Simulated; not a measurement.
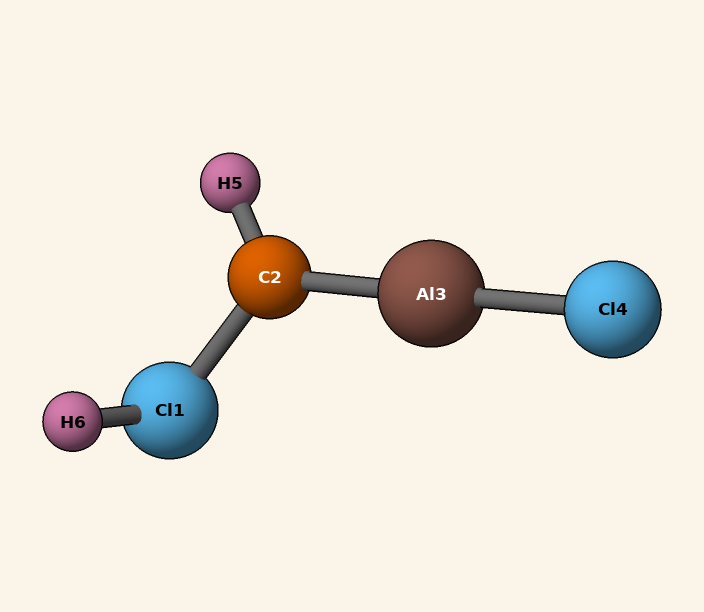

The questions are on Mulliken charges. State: charge +1, singlet. The geometry was computed by an optimisation with PBE0-D4/def2-TZVP. No frequency run is at hand to confirm it as a minimum. Method: RKS PBE0-D4/def2-TZVP.

Give the Mulliken charges atom by atom.

```json
{"atom": "Cl1", "value (e)": "0.24"}
{"atom": "C2", "value (e)": "−0.41"}
{"atom": "Al3", "value (e)": "0.59"}
{"atom": "Cl4", "value (e)": "0.07"}
{"atom": "H5", "value (e)": "0.22"}
{"atom": "H6", "value (e)": "0.28"}
```

Mulliken values depend strongly on the basis set and can even reverse the polarity of a bond.

The PBE0-D4/def2-TZVP run behind this (6 atoms in its input) took 30 s (wall time) on 2 threads of Arm Neoverse V1. The host was shared, and the program was a development build.
